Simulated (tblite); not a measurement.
Run report: C3H9BO3Si, geometry relaxation

C3H9BO3Si, computed with GFN2-xTB geometry optimisation, gas phase (tblite 0.8.0).

It belongs to a series of runs on one base structure; here: H on Si replaced by B(OMe)2.

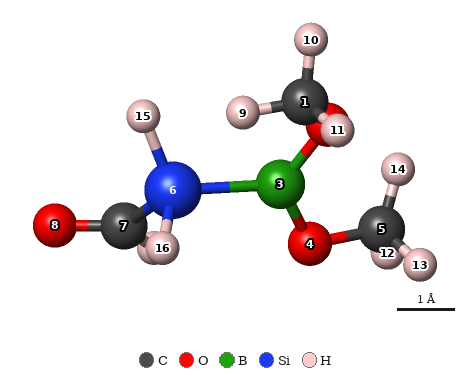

The input geometry (ball-and-stick view, seen at a tilt; atoms are numbered from 1 in the order of the input). Bond lengths as drawn: B–O 1.46 Å, B–Si 1.95 Å, C–H 1.09 to 1.12 Å, C–O 1.22 to 1.40 Å, C–Si 1.84 Å and H–Si 1.47 Å.

**Input file**
```
{"job": {"kind": "relax", "xc": "GFN2-xTB", "basis": "xTB"}, "charge": 0, "multiplicity": 1}
C      2.127100    -1.068200     0.136300
O      1.560700     0.146300     0.528000
B      0.136100     0.231900     0.232400
O     -0.523900     1.481800    -0.139000
C      0.248000     2.599200     0.093400
Si    -0.996700    -1.358100     0.270400
C     -2.652500    -0.842200     0.880600
O     -3.509000    -1.662300     1.182200
H      1.354900    -1.882500     0.113700
H      2.890900    -1.430200     0.860800
H      2.611800    -0.991500    -0.857500
H     -0.408700     3.452600     0.392600
H      0.651100     2.896200    -0.904700
H      1.042900     2.467500     0.841500
H     -0.409300    -2.412000     1.113800
H     -1.198100    -1.817200    -1.116300
H     -2.932100     0.200800     1.011400
```

The first line tells a small driver script what to run in tblite; the rest is the geometry in Å.

Run on 1 CPU thread, shared host.

Launched with:
```bash
OMP_NUM_THREADS=1 python <driver script> task.json out
```

**The program's output**
```
step      E/eV     max force
  0    -711.63317    4.122
  1    -712.04678    2.867
  2    -712.15372    1.988
  3    -712.25657    0.795
  4    -712.30995    0.584
  5    -712.35231    0.582
  6    -712.40972    0.618
  7    -712.45114    0.571
  8    -712.48557    0.546
  9    -712.51909    0.452
 10    -712.54975    0.396
 11    -712.57172    0.360
 12    -712.58735    0.298
 13    -712.60063    0.329
 14    -712.61279    0.332
 15    -712.62155    0.236
 16    -712.62712    0.148
 17    -712.63161    0.207
 18    -712.63564    0.190
 19    -712.63936    0.161
 20    -712.64303    0.165
 21    -712.64708    0.204
 22    -712.65147    0.252
 23    -712.65509    0.179
 24    -712.65716    0.130
 25    -712.65862    0.092
 26    -712.66016    0.099
 27    -712.66134    0.085
 28    -712.66199    0.060
 29    -712.66237    0.052
 30    -712.66275    0.069
 31    -712.66318    0.076
 32    -712.66359    0.052
 33    -712.66397    0.055
 34    -712.66443    0.060
 35    -712.66508    0.100
 36    -712.66586    0.111
 37    -712.66660    0.076
 38    -712.66726    0.064
 39    -712.66792    0.079
 40    -712.66867    0.095
 41    -712.66946    0.091
 42    -712.67016    0.061
 43    -712.67076    0.056
 44    -712.67145    0.072
 45    -712.67228    0.093
 46    -712.67316    0.081
 47    -712.67397    0.070
 48    -712.67465    0.064
 49    -712.67530    0.086
 50    -712.67610    0.089
 51    -712.67689    0.204
 52    -712.67790    0.094
 53    -712.67906    0.116
 54    -712.68052    0.155
 55    -712.68101    0.082
 56    -712.68182    0.065
 57    -712.68272    0.171
 58    -712.68362    0.091
 59    -712.68574    0.102
 60    -712.68913    0.388
 61    -712.69167    0.377
 62    -712.69591    0.171
 63    -712.69976    0.786
 64    -712.70234    0.327
 65    -712.70536    0.156
 66    -712.70699    0.281
 67    -712.70791    0.192
 68    -712.70907    0.103
 69    -712.70960    0.092
 70    -712.71008    0.059
 71    -712.71061    0.107
 72    -712.71149    0.068
 73    -712.71261    0.146
 74    -712.71373    0.075
 75    -712.71439    0.142
 76    -712.71517    0.087
 77    -712.71604    0.124
 78    -712.71722    0.072
 79    -712.71804    0.134
 80    -712.71873    0.089
 81    -712.71930    0.132
 82    -712.72006    0.155
 83    -712.72091    0.109
 84    -712.72141    0.134
 85    -712.72195    0.037
 86    -712.72218    0.114
 87    -712.72243    0.036
 88    -712.72272    0.045
 89    -712.72320    0.066
 90    -712.72351    0.032
 91    -712.72371    0.034
 92    -712.72388    0.039
 93    -712.72415    0.070
 94    -712.72459    0.080
 95    -712.72518    0.144
 96    -712.72571    0.045
 97    -712.72604    0.084
 98    -712.72618    0.025
 99    -712.72625    0.020
100    -712.72637    0.020
101    -712.72645    0.021
102    -712.72652    0.029
103    -712.72659    0.037
104    -712.72670    0.041
105    -712.72680    0.029
106    -712.72688    0.031
107    -712.72691    0.047
108    -712.72695    0.010
109    -712.72697    0.008
```

**Trajectory as extended XYZ (Å, eV, eV/Å), 6 of the 110 frames kept, from step=0 to step=109**
```
17
Properties=species:S:1:pos:R:3:forces:R:3 step=0 energy=-711.63317
C     2.1271   -1.0682    0.1363    0.3510  -1.2090   0.3610
O     1.5607    0.1463    0.5280   -2.2660   0.2880  -0.9230
B     0.1361    0.2319    0.2324    0.5180   1.8950  -0.4360
O    -0.5239    1.4818   -0.1390    1.5750  -3.3650   1.7850
C     0.2480    2.5992    0.0934    0.1400   2.0730  -0.8890
Si   -0.9967   -1.3581    0.2704    1.5470   0.0780  -0.8690
C    -2.6525   -0.8422    0.8806   -2.4310  -1.0380   0.9650
O    -3.5090   -1.6623    1.1822    0.5440   0.4630  -0.1900
H     1.3549   -1.8825    0.1137    0.7550   0.5860  -0.3290
H     2.8909   -1.4302    0.8608   -0.2780   0.6170  -0.2320
H     2.6118   -0.9915   -0.8575   -0.3270   0.0840   0.4150
H    -0.4087    3.4526    0.3926    0.2580  -0.5930   0.0620
H     0.6511    2.8962   -0.9047    0.3100   0.0180   0.6560
H     1.0429    2.4675    0.8415   -0.2470  -0.0240  -0.4030
H    -0.4093   -2.4120    1.1138   -0.4390  -0.2400   0.0270
H    -1.1981   -1.8172   -1.1163   -0.1330  -0.3140   0.1070
H    -2.9321    0.2008    1.0114    0.1230   0.6820  -0.1080
17
Properties=species:S:1:pos:R:3:forces:R:3 step=22 energy=-712.65147
C     2.2553   -1.0682    0.0867    0.0130  -0.0150  -0.0040
O     1.5231    0.1262    0.1409   -0.0180   0.0930   0.0010
B     0.1697    0.2066    0.1972   -0.0090   0.0730   0.0030
O    -0.4195    1.4282    0.2180    0.0390  -0.1730  -0.0010
C     0.2827    2.6505    0.1435    0.0410   0.0290  -0.0630
Si   -1.0588   -1.3342    0.2216   -0.1880  -0.1560   0.0630
C    -2.8041   -0.8623    0.8970    0.0300   0.1050  -0.0470
O    -3.6291   -1.6692    1.2374   -0.0190  -0.0310   0.0220
H     1.6043   -1.9484    0.0896    0.0190   0.0510   0.0080
H     2.9285   -1.1164    0.9488   -0.0410   0.0410  -0.0680
H     2.8466   -1.0697   -0.8323    0.0320   0.0060   0.0290
H    -0.4023    3.4609    0.4013   -0.0110  -0.1110   0.0730
H     0.6431    2.8105   -0.8743    0.0500  -0.0200  -0.0460
H     1.1376    2.6435    0.8195    0.0250   0.0380   0.0400
H    -0.6997   -2.5006    1.0571    0.0170   0.0470  -0.0070
H    -1.3325   -1.9686   -1.0866    0.0000   0.0790   0.0300
H    -3.0518    0.2232    0.9742    0.0180  -0.0560  -0.0340
17
Properties=species:S:1:pos:R:3:forces:R:3 step=44 energy=-712.67145
C     2.3081   -1.0178    0.0653   -0.0190   0.0410  -0.0140
O     1.5045    0.1295    0.1141    0.0170   0.0040   0.0240
B     0.1543    0.1638    0.2209    0.0090  -0.0540  -0.0470
O    -0.4340    1.3820    0.2277    0.0010   0.0230   0.0510
C     0.2946    2.5920    0.1537   -0.0060  -0.0320   0.0230
Si   -1.1009   -1.3666    0.2719    0.0490   0.0410  -0.0240
C    -2.8425   -0.8362    0.8905   -0.0310  -0.0080   0.0030
O    -3.6623   -1.5889    1.3508    0.0330  -0.0020   0.0350
H     1.7115   -1.9339    0.0554   -0.0020   0.0040   0.0190
H     2.9729   -1.0195    0.9329   -0.0220  -0.0270   0.0060
H     2.9160   -0.9724   -0.8413   -0.0010  -0.0180  -0.0090
H    -0.3798    3.4004    0.4351   -0.0170   0.0080  -0.0140
H     0.6612    2.7509   -0.8625   -0.0190  -0.0050  -0.0100
H     1.1497    2.5675    0.8311    0.0090   0.0010   0.0060
H    -0.7590   -2.5572    1.0663    0.0160  -0.0090   0.0320
H    -1.3996   -1.9216   -1.0614   -0.0010  -0.0150  -0.0540
H    -3.1017    0.2400    0.7890   -0.0170   0.0470  -0.0260
17
Properties=species:S:1:pos:R:3:forces:R:3 step=65 energy=-712.70536
C     2.3097   -1.0243    0.0489    0.0150   0.0030   0.0160
O     1.5088    0.1223    0.1246    0.0140   0.0210  -0.0180
B     0.1597    0.1425    0.2332    0.0180  -0.0120   0.0370
O    -0.4486    1.3481    0.2931   -0.0060  -0.0060  -0.0300
C     0.2564    2.5694    0.2088    0.0170  -0.0070  -0.0030
Si   -1.0877   -1.3900    0.2453    0.0030  -0.0480   0.0110
C    -2.8030   -0.7883    0.8485   -0.1060  -0.0680   0.0610
O    -3.4649   -1.3049    1.7152    0.1000   0.0880  -0.0810
H     1.7092   -1.9384    0.0213    0.0130   0.0100  -0.0080
H     2.9700   -1.0485    0.9192   -0.0030  -0.0230   0.0160
H     2.9238   -0.9626   -0.8527   -0.0280  -0.0100  -0.0120
H    -0.4322    3.3679    0.4854    0.0180  -0.0040   0.0030
H     0.6138    2.7220   -0.8117   -0.0150   0.0300  -0.0130
H     1.1186    2.5603    0.8770    0.0000   0.0330   0.0350
H    -0.7799   -2.5833    1.0520    0.0150   0.0190  -0.0330
H    -1.3674   -1.9040   -1.1123   -0.0130  -0.0230   0.0160
H    -3.1934    0.1237    0.3437   -0.0430  -0.0040   0.0030
17
Properties=species:S:1:pos:R:3:forces:R:3 step=87 energy=-712.72243
C     2.3192   -1.0548    0.0451   -0.0130   0.0140   0.0020
O     1.5340    0.1024    0.1450   -0.0150   0.0070  -0.0090
B     0.1824    0.1389    0.2158   -0.0190   0.0020   0.0090
O    -0.4280    1.3413    0.2817   -0.0100   0.0130   0.0080
C     0.2412    2.5854    0.2574   -0.0010  -0.0040   0.0030
Si   -1.0860   -1.3828    0.2070    0.0000  -0.0100  -0.0040
C    -2.7994   -0.7694    0.8079   -0.0120  -0.0100  -0.0210
O    -3.2808   -0.9900    1.8908    0.0290   0.0090   0.0040
H     1.7077   -1.9603   -0.0024   -0.0160   0.0080  -0.0130
H     2.9783   -1.1127    0.9146    0.0060   0.0180  -0.0030
H     2.9278   -0.9813   -0.8594    0.0070  -0.0160   0.0100
H    -0.4787    3.3487    0.5540   -0.0010   0.0000  -0.0090
H     0.6020    2.7917   -0.7528    0.0200   0.0170   0.0140
H     1.0885    2.5892    0.9451    0.0120  -0.0310  -0.0150
H    -0.7540   -2.5551    1.0314   -0.0100  -0.0160   0.0160
H    -1.3894   -1.9374   -1.1282    0.0230  -0.0040  -0.0050
H    -3.3716   -0.1416    0.0867    0.0000   0.0020   0.0120
17
Properties=species:S:1:pos:R:3:forces:R:3 step=109 energy=-712.72697
C     2.3036   -1.0421    0.0409    0.0010  -0.0020  -0.0020
O     1.5147    0.1130    0.1235   -0.0010  -0.0030  -0.0030
B     0.1623    0.1455    0.1864    0.0000   0.0050   0.0030
O    -0.4418    1.3510    0.2591   -0.0020   0.0000   0.0070
C     0.2552    2.5799    0.2853    0.0000   0.0030   0.0010
Si   -1.0896   -1.3904    0.1794    0.0000  -0.0010   0.0010
C    -2.8012   -0.7743    0.7822   -0.0010   0.0010  -0.0060
O    -3.1821   -0.8462    1.9240   -0.0020   0.0000   0.0010
H     1.6935   -1.9485   -0.0121   -0.0030   0.0040   0.0050
H     2.9507   -1.0915    0.9202   -0.0050  -0.0030  -0.0020
H     2.9271   -0.9760   -0.8539    0.0000   0.0070   0.0000
H    -0.4491    3.3484    0.6038   -0.0030   0.0030   0.0010
H     0.6341    2.8183   -0.7110    0.0020  -0.0050  -0.0030
H     1.0964    2.5329    0.9787    0.0060  -0.0020  -0.0020
H    -0.7619   -2.5340    1.0471    0.0030  -0.0010   0.0000
H    -1.3585   -1.9883   -1.1436   -0.0020  -0.0010   0.0020
H    -3.4605   -0.2856    0.0295    0.0070  -0.0040  -0.0010
```

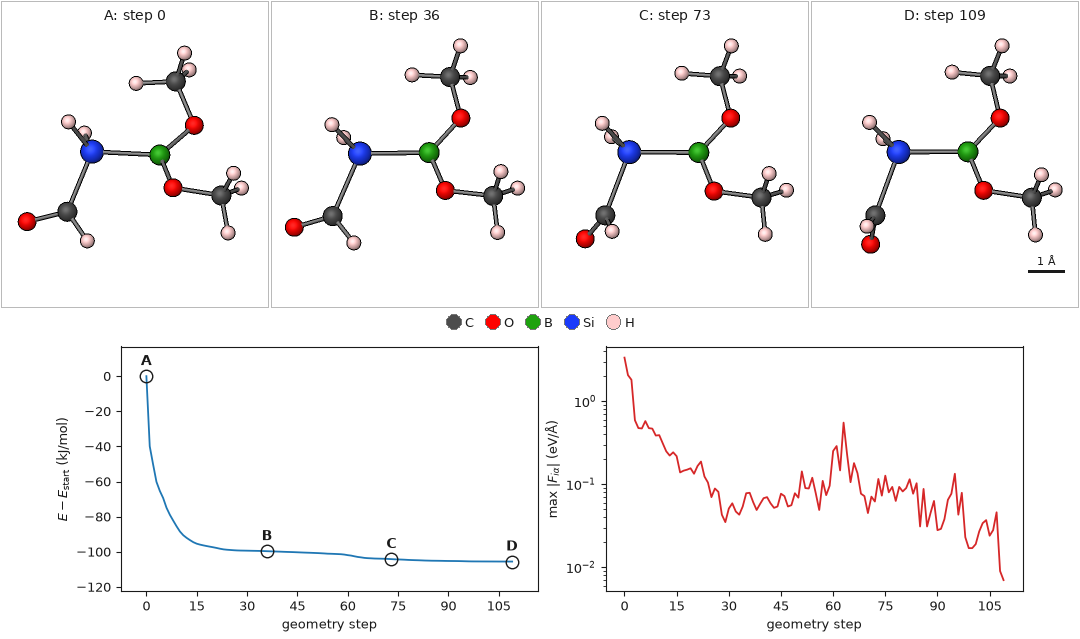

Frames of the relaxation (ball-and-stick view, seen at a tilt) above the curves, on which the letters mark them (steps are counted from 0).

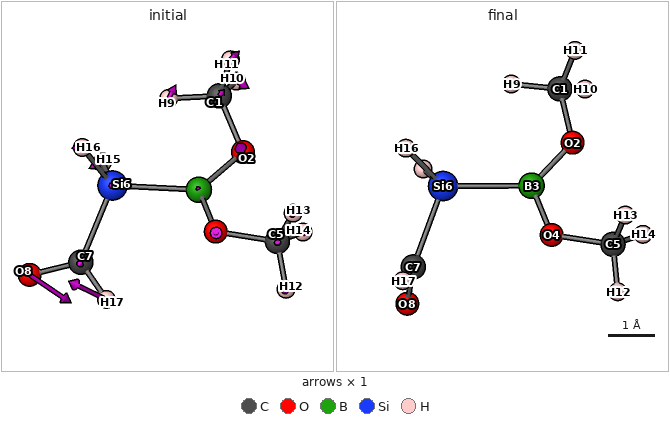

Before (left) and after (right) the relaxation, at one scale (ball-and-stick view, seen at a tilt). The pink arrows give the displacements, at true length. The largest moves after the best rigid fit, 1.19 Å, are those of O8 and H17. By element the largest moves are H 1.19 Å, O 1.19 Å, C 0.20 Å, Si 0.12 Å, B 0.10 Å. Among the contacts that change: B3–O4 1.461 → 1.350 Å, Si6–C7 1.839 → 1.916 Å, O4–C5 1.378 → 1.413 Å, B3–Si6 1.953 → 1.981 Å. Among the angles that change: C1–O2–B3 113.0° → 125.8°, B3–O4–C5 113.4° → 123.8°, B3–Si6–H16 108.3° → 115.6°. After 109 geometry steps the energy has fallen by 105.5 kJ/mol. The largest force component goes from 3.4 to 0.007 eV/Å. (Atoms are counted from 1 in the order of the input.)

**Summary**

```json
{"quantity": "outcome", "value": "converged"}
{"quantity": "total energy", "value": "−712.7270 eV"}
{"quantity": "wall time", "value": "1.3 s"}
{"quantity": "peak memory", "value": "0.18 GiB"}
```

Hardware: one thread of Arm Neoverse N1. The machine was shared with other jobs.
